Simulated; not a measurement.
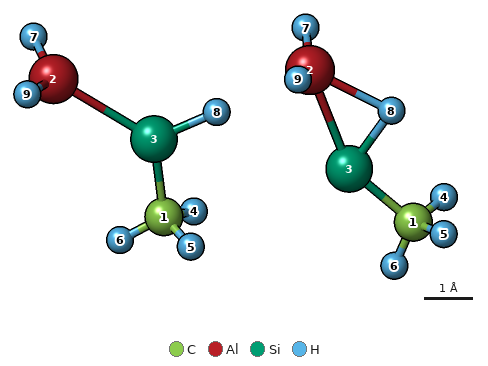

Two geometries of CH₆AlSi (charge +1), drawn at one scale. One is the start of a relaxation, the other its converged end. The picture is a ball-and-stick view, seen from a free direction.

Method: RKS PBE0-D4/def2-TZVP. Set-up: force threshold 0.005 eV/Å; at most 200 steps.

> Which one is relaxed?

The left one is the relaxed one. The energy falls by 14.2 kcal/mol in 23 accepted moves (24 points after the start). The largest force component goes from 0.55 to 0.0032 eV/Å. The line search rejected the trial step at point 16 of the run, counted from 0. The largest move after the best rigid fit is that of H8, 1.47 Å. Largest moves by element: H 1.47 Å, Si 1.25 Å, Al 0.35 Å, C 0.18 Å. Some distances before and after: Al2–H8 1.955 → 3.539 Å, Si3–H8 1.643 → 1.488 Å, Al2–Si3 2.428 → 2.534 Å, C1–Si3 1.855 → 1.831 Å. Bond angles that change, for instance: Al2–Si3–H8 53.2° → 121.1°, C1–Si3–Al2 152.7° → 129.0°, H7–Al2–H9 149.8° → 136.6°. The run took 65 s on 2 threads of Arm Neoverse V2 (shared host).
